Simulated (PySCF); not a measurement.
**Single-point calculation, with input and output: C3H4NO**

System: C3H4NO, multiplicity 2, SMILES [N]=CC1CO1.
Method: MP2/def2-SVP, UHF (PySCF 2.14.0).

The geometry comes from this level: GFN2-xTB.

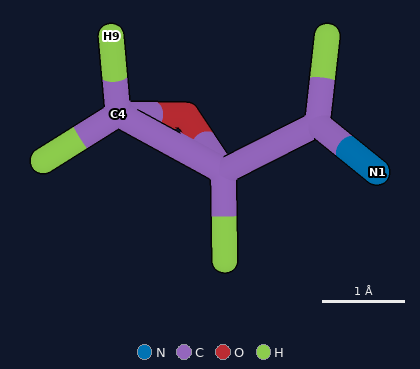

The structure (stick view, seen at a tilt; atoms are numbered from 1 in the order of the input). Bond lengths as drawn: C–C 1.47 to 1.50 Å, C–H 1.08 to 1.10 Å, C–N 1.22 Å and C–O 1.39 Å.

The input (job.py):
```python
from pyscf import gto, scf, mp

mol = gto.Mole()
mol.atom = [
    ('N', (0.229270, 2.340440, -0.626120)),
    ('C', (-0.304990, 1.321400, -0.225260)),
    ('C', (0.112870, -0.088920, -0.528760)),
    ('C', (0.242000, -1.049000, 0.578590)),
    ('O', (-0.816310, -1.101440, -0.328420)),
    ('H', (-1.182030, 1.343180, 0.438230)),
    ('H', (0.754870, -0.186410, -1.398940)),
    ('H', (0.974210, -1.844470, 0.505100)),
    ('H', (-0.009880, -0.734770, 1.585580)),
]
mol.max_memory = 1860
mol.verbose = 3
mol.basis = 'def2-svp'
mol.charge = 0
mol.spin = 1
mol.build()

mf = scf.UHF(mol)
mf.conv_tol = 0.01
mf.kernel()

pt = mp.MP2(mf, frozen=5).run()
etot = pt.e_tot
print('Final energy', etot)
```

Run on 1 thread of Arm Neoverse V1, 24 GiB of memory available, shared host.

Launch command:
```bash
OMP_NUM_THREADS=1 python job.py
```

Output:
```
WARN: HOMO -0.172781219522477 >= LUMO -0.172781219522477

converged SCF energy = -244.954699153205  <S^2> = 0.76618365  2S+1 = 2.0161187
E(UMP2) = -245.656676188914  E_corr = -0.701977035709004
E(SCS-UMP2) = -245.6421081663  E_corr = -0.687409013094715
Final energy -245.65667618891385
```

Key numbers:

```csv
quantity,value
outcome,converged
total energy,−245.656676 hartree
SCF energy,−244.954699 hartree
correlation energy,−0.701977 hartree
basis functions,90
⟨S²⟩,0.766
wall time,3.3 s
peak memory,0.23 GiB
```
